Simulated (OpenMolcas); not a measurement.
## Run report: C2H6S, excited-state calculation (part 1 of 3)

The run: excited-state calculation of C2H6S, SMILES CCS. Method and program: NEVPT2/ANO-RCC-VDZ, DKH2 (OpenMolcas 26.06).

The geometry comes from this level: PBE0-D4/def2-TZVP.

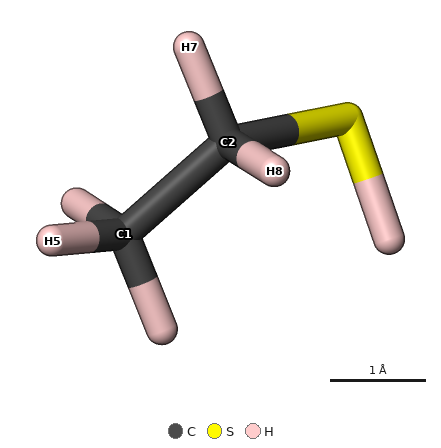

Fig. 1: The input geometry (stick view, seen at a tilt; atoms are numbered from 1 in the order of the input). Bond lengths as drawn: C–C 1.51 Å, C–H 1.09 Å, C–S 1.81 Å and H–S 1.34 Å.

**The input**
```
* C2H6S NEVPT2

&GATEWAY
 Coord
 9
 angstrom
 C       -0.681060       0.352580      -0.582130
 C        0.639520      -0.221900      -0.114960
 S        0.539160      -1.132170       1.449440
 H       -1.434960      -0.430450      -0.679020
 H       -0.564240       0.844440      -1.552390
 H       -1.058220       1.094540       0.125580
 H        1.015160      -0.960450      -0.827390
 H        1.403980       0.552440      -0.028340
 H        0.140660      -0.099050       2.209210
 Basis=ANO-RCC-VDZ
 Group=NoSym

&SEWARD

&RASSCF
 FileOrb=$CurrDir/step2.RasOrb
 Spin=1
 Nactel=2 0 0
 Inactive=16
 Ras2=2
 CIRoot=2 2 1
 OrbListing=NoCore
 OrbAppear=Compact

&CASPT2
 PC-NEVPT2
 Multistate=all
```

Launched with:
```bash
export MOLCAS_MEM=1860
pymolcas step3.input > step3.log
```

**Log**
```
--- Start Module: gateway ---

                                              &GATEWAY

                       available to each process: 1.9 GB of memory, 1 thread

++    Symmetry information:
      ---------------------

                    Character Table for C1

                             E
                    a        1  x, y, xy, Rz, z, xz, Ry, yz, Rx, I
--

++    Basis set information:
      ----------------------

      Basis set label: C.ANO-RCC...3S2P.

      Electronic valence basis set:
      ------------------
      Associated Effective Charge   6.000000 au
      Associated Actual Charge      6.000000 au
      Nuclear Model: Point charge

      Shell  nPrim  nBasis  Cartesian Spherical Contaminant
         s      14       3        X
         p       9       2        X

      Basis set label: S.ANO-RCC...4S3P.

      Electronic valence basis set:
      ------------------
      Associated Effective Charge  16.000000 au
      Associated Actual Charge     16.000000 au
      Nuclear Model: Point charge

      Shell  nPrim  nBasis  Cartesian Spherical Contaminant
         s      17       4        X
         p      12       3        X

      Basis set label: H.ANO-RCC...2S.

      Electronic valence basis set:
      ------------------
      Associated Effective Charge   1.000000 au
      Associated Actual Charge      1.000000 au
      Nuclear Model: Point charge

      Shell  nPrim  nBasis  Cartesian Spherical Contaminant
         s       8       2        X
--

++    Molecular structure info:
      -------------------------

                    ************************************************
                    **** Cartesian Coordinates / bohr, angstrom ****
                    ************************************************

     Center  Label                x              y              z                     x              y              z
        1      C1              -1.287017       0.666280      -1.100066             -0.681060       0.352580      -0.582130
        2      C2               1.208518      -0.419330      -0.217243              0.639520      -0.221900      -0.114960
        3      S3               1.018865      -2.139491       2.739045              0.539160      -1.132170       1.449440
        4      H4              -2.711681      -0.813433      -1.283162             -1.434960      -0.430450      -0.679020
        5      H5              -1.066259       1.595760      -2.933592             -0.564240       0.844440      -1.552390
        6      H6              -1.999746       2.068381       0.237312             -1.058220       1.094540       0.125580
        7      H7               1.918374      -1.814987      -1.563540              1.015160      -0.960450      -0.827390
        8      H8               2.653138       1.043960      -0.053555              1.403980       0.552440      -0.028340
        9      H9               0.265809      -0.187177       4.174802              0.140660      -0.099050       2.209210

                    ***************************************
                    *    InterNuclear Distances / bohr    *
                    ***************************************

               1 C1            2 C2            3 S3            4 H4            5 H5            6 H6
    1 C1       0.000000
    2 C2       2.861052        0.000000
    3 S3       5.284715        3.425574        0.000000
    4 H4       2.062218        4.081600        5.643895        0.000000
    5 H5       2.067483        4.075997        7.104833        3.351946        0.000000
    6 H6       2.064570        4.085129        5.751249        3.335197        3.339072        0.000000
    7 H7       4.079954        2.065012        4.407568        4.745434        4.734794        5.803041
    8 H8       4.094221        2.062751        4.539143        5.808883        4.736350        4.773193
    9 H9       5.564521        4.498072        2.537720        6.248761        7.448660        5.071894

               7 H7            8 H8            9 H9
    7 H7       0.000000
    8 H8       3.315647        0.000000
    9 H9       6.189452        5.009395        0.000000

                    *******************************************
                    *    InterNuclear Distances / angstrom    *
                    *******************************************

               1 C1            2 C2            3 S3            4 H4            5 H5            6 H6
    1 C1       0.000000
    2 C2       1.514004        0.000000
    3 S3       2.796551        1.812736        0.000000
    4 H4       1.091279        2.159890        2.986621        0.000000
    5 H5       1.094065        2.156925        3.759716        1.773774        0.000000
    6 H6       1.092524        2.161757        3.043430        1.764910        1.766961        0.000000
    7 H7       2.159019        1.092757        2.332385        2.511175        2.505545        3.070837
    8 H8       2.166569        1.091561        2.402011        3.073929        2.506368        2.525865
    9 H9       2.944618        2.380277        1.342903        3.306702        3.941661        2.683931

               7 H7            8 H8            9 H9
    7 H7       0.000000
    8 H8       1.754565        0.000000
    9 H9       3.275317        2.650858        0.000000

                    **************************************
                    *    Valence Bond Angles / degree    *
                    **************************************
                          Atom centers                 Phi
                      2 C2       1 C1       4 H4       110.96
                      2 C2       1 C1       5 H5       110.55
                      2 C2       1 C1       6 H6       111.03
                      4 H4       1 C1       5 H5       108.52
                      4 H4       1 C1       6 H6       107.84
                      5 H5       1 C1       6 H6       107.82
                      1 C1       2 C2       7 H7       110.80
                      1 C1       2 C2       8 H8       111.48
                      7 H7       2 C2       8 H8       106.88

           ***************************************************************
           *              Valence Dihedral Angles / degree               *
           ***************************************************************
                    Atom centers                       Phi1     Phi2     Theta
           4 H4       1 C1       2 C2       7 H7        110.96   110.80    60.31
           4 H4       1 C1       2 C2       8 H8        110.96   111.48   179.22
           5 H5       1 C1       2 C2       7 H7        110.55   110.80   -60.15
           5 H5       1 C1       2 C2       8 H8        110.55   111.48    58.76
           6 H6       1 C1       2 C2       7 H7        111.03   110.80  -179.77
           6 H6       1 C1       2 C2       8 H8        111.03   111.48   -60.87
--

            Nuclear Potential Energy            107.63168102 au

--- Stop Module: gateway /rc=_RC_ALL_IS_WELL_ ---

--- Start Module: seward ---

                                              &SEWARD

                       available to each process: 1.9 GB of memory, 1 thread

               SEWARD will generate:
                  Multipole Moment integrals up to order  2
                  Kinetic Energy integrals
                  Nuclear Attraction integrals (point charge)
                  One-Electron Hamiltonian integrals
                  Velocity integrals
                  Relativistic Douglas-Kroll-Hess integrals:
                    - Parametrization         : EXP
                    - DKH order of Hamiltonian: 2
                    - DKH order of Properties : 0
                         - multipole moment operators
                         - electric potential operators
                         - contact operators
                  Orbital angular momentum around (  0.4948  -1.0244   1.1340 )
                  Velocity quadrupole around (  0.4948  -1.0244   1.1340 )
                  Atomic mean-field integrals
                  Two-Electron Repulsion integrals

                   Integrals are discarded if absolute value <: 1.00E-14
                   Integral cutoff threshold is set to       <: 1.00E-16

            Nuclear Potential Energy            107.63168102 au

      Basis set specifications :
      Symmetry species         a
      Basis functions           43

--- Stop Module: seward /rc=_RC_ALL_IS_WELL_ ---
--- Module seward spent 1 second ---

--- Start Module: rasscf ---

                                              &RASSCF

                       available to each process: 1.9 GB of memory, 1 thread

      Header of the ONEINT file:
      --------------------------

      OrdInt status: non-squared

      Cartesian coordinates in angstrom:
      -----------------------------------------------------
      No.  Label        X            Y            Z
      -----------------------------------------------------
       1   C1        -0.68106000   0.35258000  -0.58213000
       2   C2         0.63952000  -0.22190000  -0.11496000
       3   S3         0.53916000  -1.13217000   1.44944000
       4   H4        -1.43496000  -0.43045000  -0.67902000
       5   H5        -0.56424000   0.84444000  -1.55239000
       6   H6        -1.05822000   1.09454000   0.12558000
       7   H7         1.01516000  -0.96045000  -0.82739000
       8   H8         1.40398000   0.55244000  -0.02834000
       9   H9         0.14066000  -0.09905000   2.20921000
      -----------------------------------------------------
      Nuclear repulsion energy =  107.63168102

++    Wave function specifications:
      -----------------------------

      Number of closed shell electrons          32
      Number of electrons in active shells       2
      Max number of holes in RAS1 space          0
      Max nr of electrons in RAS3 space          0
      Number of inactive orbitals               16
      Number of active orbitals                  2
      Number of secondary orbitals              25
      Spin quantum number                      0.0
      State symmetry                             1
--

++    Orbital specifications:
      -----------------------

      Symmetry species                           1
                                                 a
      Frozen orbitals                            0
      Inactive orbitals                         16
      Active orbitals                            2
      RAS1 orbitals                              0
      RAS2 orbitals                              2
      RAS3 orbitals                              0
      Secondary orbitals                        25
      Deleted orbitals                           0
      Number of basis functions                 43
--

++    CI expansion specifications:
      ----------------------------

      Number of CSFs                             3
      Number of spin combinations                3
      Number of determinants                     4
      Number of root(s) required                 2
      Root chosen for geometry opt.              2
      CI roots used                              1     2
      weights                                0.500 0.500
      highest root included in the CI            2
      max. size of the explicit Hamiltonian      3
--

++    Optimization specifications:
      ----------------------------

      RASSCF algorithm: Conventional
      Maximum number of macro iterations       200
      Maximum number of SX iterations          100
      Threshold for RASSCF energy            1.000E-08
      Threshold for max MO rotation          1.000E-01
      Threshold for max BLB element          1.000E-04
      Level shift parameter                  5.000E-01
      Make Quasi-Newton update
--

      The MO-coefficients are taken from the file:
      step2.RasOrb
      Title: RASSCF average (pseudo-natural) orbitals

      Total molecular charge    0.00

      ************************************************************************************************************************
      *                                            Wave function control section                                             *
      ************************************************************************************************************************

                                         RASSCF iterations: Energy and convergence statistics
                                         ----------------------------------------------------

          iter iter root      energy       change     param      element    value   shift minimum  type update hh:mm:ss
 Nr of preliminary CI iterations:   1
        1   1    3    0  -477.70744071    0.00E+00   7.31E-06   16  18 1  3.94E-06   0.27   0.00    SX    NO    0:00:00
        2   1    3    0  -477.70744071   -2.50E-10   5.78E-06   16  18 1  2.14E-06   0.27   0.00    SX    NO    0:00:00
        3   1    2    0  -477.70744071   -9.23E-11   4.53E-06   18  20 1  1.19E-06   0.27   0.00    SX    NO    0:00:00
        4   1    2    0  -477.70744071   -4.39E-11   3.55E-06   18  20 1  9.37E-07   0.27   0.00    SX    NO    0:00:00
      Convergence after  4 iterations
        5   1    2    0  -477.70744071   -2.20E-11   3.55E-06   18  20 1  7.34E-07   0.27   0.00    SX    NO    0:00:00
```

Time and hardware: the OpenMolcas run behind this (9 atoms in its input) took 2.9 s on one thread of Arm Neoverse V2. The host was shared, so the time is rough.
